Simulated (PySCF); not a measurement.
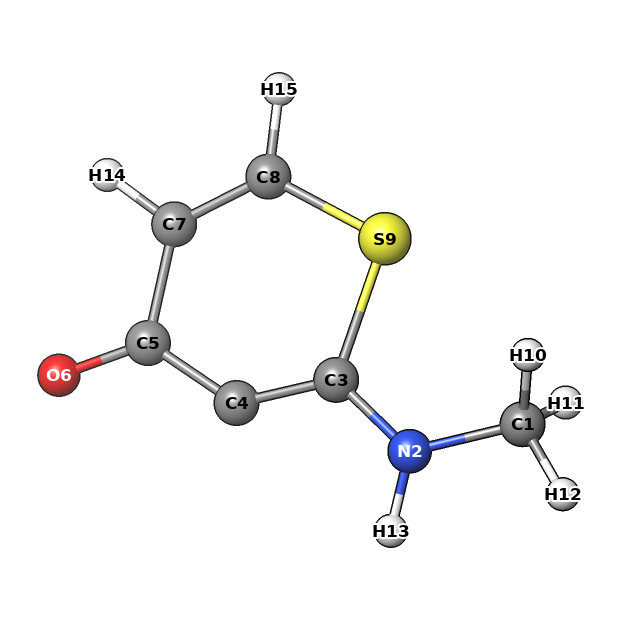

Charge 0, doublet. The computed structure is the end point of a GFN2-xTB optimisation. No frequency run is at hand to confirm it as a minimum. Method: UKS B3LYP, pcH-1 on C H N O S, non-relativistic (PySCF 2.14.0).

Give the isotropic hyperfine couplings (Fermi-contact term alone) of C1, N2, C3, C4, C5, O6, C7, C8, S9, H10, H11, H12, H13, H14, H15.

```json
{"atom": "C1", "isotope": "13C", "a_iso (MHz)": "0.3"}
{"atom": "N2", "isotope": "14N", "a_iso (MHz)": "19.1"}
{"atom": "C3", "isotope": "13C", "a_iso (MHz)": "5.0"}
{"atom": "C4", "isotope": "13C", "a_iso (MHz)": "253.7"}
{"atom": "C5", "isotope": "13C", "a_iso (MHz)": "−10.1"}
{"atom": "O6", "isotope": "17O", "a_iso (MHz)": "−2.5"}
{"atom": "C7", "isotope": "13C", "a_iso (MHz)": "37.6"}
{"atom": "C8", "isotope": "13C", "a_iso (MHz)": "2.9"}
{"atom": "S9", "isotope": "33S", "a_iso (MHz)": "−0.7"}
{"atom": "H10", "isotope": "1H", "a_iso (MHz)": "−0.4"}
{"atom": "H11", "isotope": "1H", "a_iso (MHz)": "−2.1"}
{"atom": "H12", "isotope": "1H", "a_iso (MHz)": "−0.7"}
{"atom": "H13", "isotope": "1H", "a_iso (MHz)": "−2.6"}
{"atom": "H14", "isotope": "1H", "a_iso (MHz)": "19.1"}
{"atom": "H15", "isotope": "1H", "a_iso (MHz)": "10.2"}
```

Timing: the PySCF run behind this (15 atoms in its input) took 1.7 min on one thread of Arm Neoverse V2, with a peak memory of 1 GiB. The host was shared, so the time is rough.
